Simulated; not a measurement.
The input:

```
crystal:
  lattice:
    - [0.0, 2.8954649627, 2.8954649627]
    - [2.8954649627, 0.0, 2.8954649627]
    - [2.8954649627, 2.8954649627, 0.0]
  atoms:
    - { symbol: Si, position: [0.25, 0.25, 0.25] }
    - { symbol: Si, position: [0.75, 0.75, 0.75] }
    - { symbol: P, position: [0.0, 0.0, 0.0] }
basis:
  ecutwfc: 420
kpoints:
  mp_grid: { grid: [14, 14, 14] }
  band_path:
    path:
      - [[0.0, 0.0, 0.0], [0.5, 0.0, 0.5], [0.625, 0.25, 0.625]]
      - [[0.375, 0.375, 0.75], [0.0, 0.0, 0.0], [0.5, 0.5, 0.5], [0.5, 0.25, 0.75], [0.5, 0.0, 0.5]]
    npoints: 14
hamiltonian:
  xc: pbe
scf:
  occupations: { method: gaussian, width: 0.1 }
  n_extra_bands: 7
output:
  forces: true
  stress: true
  eigenvalues: true
  populations: true
  dos: { projected: true, de: 0.02, nscf_kmesh: { grid: [17, 17, 17] } }
  bader: true
  write_density: true
  write_potential: true
  elf: true
  volumetric_format: npy
```

Launched with:
```bash
dft run input.yaml --threads 1 --pin off --max-ram 2560MiB --backend cpu --events-out ev --progress --plain --runs-dir out
```

Predict the main features of the band structure. The path is Γ–X–U|K–Γ–L–W–X.

A metal: 4 bands cross the Fermi level along this path. Bands cross the Fermi level on Γ–X, K–Γ, Γ–L, L–W and W–X, and not on X–U. At Γ the nearest levels lie 2.04 eV below and 3.87 eV above the Fermi level.

The structure is an invented one, so it need not be a known or stable phase.

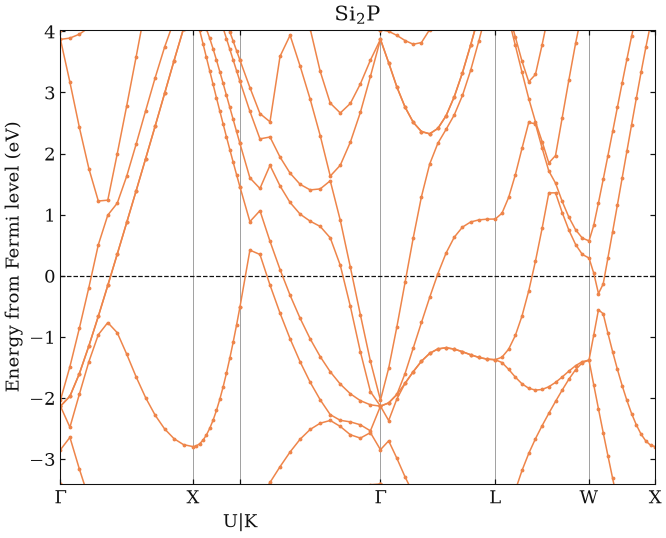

Band structure. Energies are counted from the Fermi level.

The PBE single point behind this (3 atoms in its input) took 36 s on one thread of AMD EPYC 7R43 (Zen 3), with a peak memory of 0.41 GiB. The host was shared with other jobs. The program was a development build.
